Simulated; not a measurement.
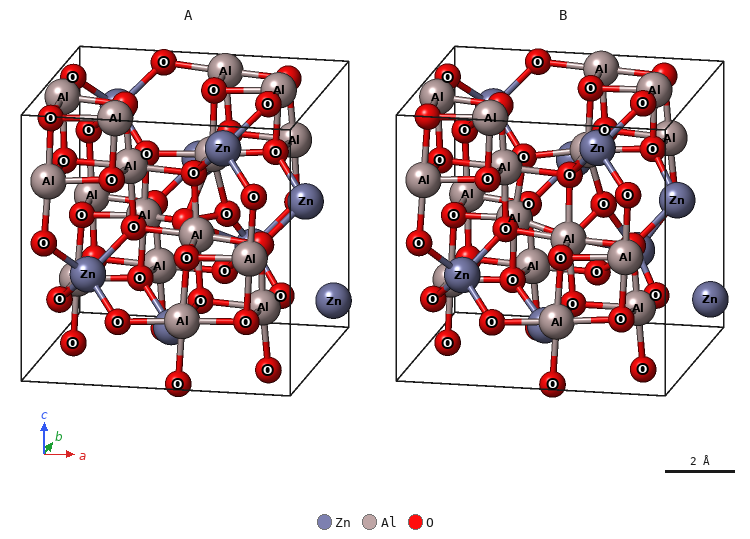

Two geometries of a defect cell of composition Zn8Al16O33, drawn at one scale. One is the start of a relaxation, the other its converged end. Style: ball-and-stick. Shown: the cell of the calculation (origin shifted), slightly off an axis.

Computed with DFT, PBEsol, PAW, plane waves. (plane-wave cutoff 420 eV; k-point mesh 1 × 1 × 1; mesh shifted by (0.25, 0.25, 0.25); no spin polarisation; atoms relaxed in a fixed cell; force threshold 0.03 eV/Å; at most 80 steps)

> Which geometry has the lower energy?

Structure B is the relaxed one. The atoms of the start lie slightly off their symmetric places, so part of the fall in energy undoes that. The energy falls by 8.239 eV per cell of the calculation in 7 geometry steps. Largest force component: 17 eV/Å at the start, 0.028 eV/Å at the end. An O atom moves most: 0.67 Å along [1 1 −2]. By element the largest moves are O 0.67 Å, Zn 0.36 Å, Al 0.20 Å. The lattice vectors keep their values. Near-neighbour distances that change, for instance: O–O 1.783 → 2.359 Å, Al–O 2.134 → 2.661 Å, O–Zn 1.432 → 1.947 Å, Al–O 1.508 → 1.853 Å. Bond angles that change, for instance: Zn–O–O 127.4° → 89.9°, Al–O–Al 140.6° → 105.7°, Al–O–O 74.8° → 109.3°.

Limits of the set-up: the periodic images lie only 8.1 Å apart, so the values are limited by the cell's size.

Timing: the PBEsol relaxation behind this (57 atoms in its input) needed 5.3 s on one NVIDIA GB200 GPU, with 8 threads of Arm Neoverse V2. Command: `dft run in.yaml --threads 8 --pin off --max-ram 118750MiB --runs-dir r --events-out ev --progress --plain --backend cuda --devices 0, --max-vram 170GiB`. The host was shared, and the program was a development build.
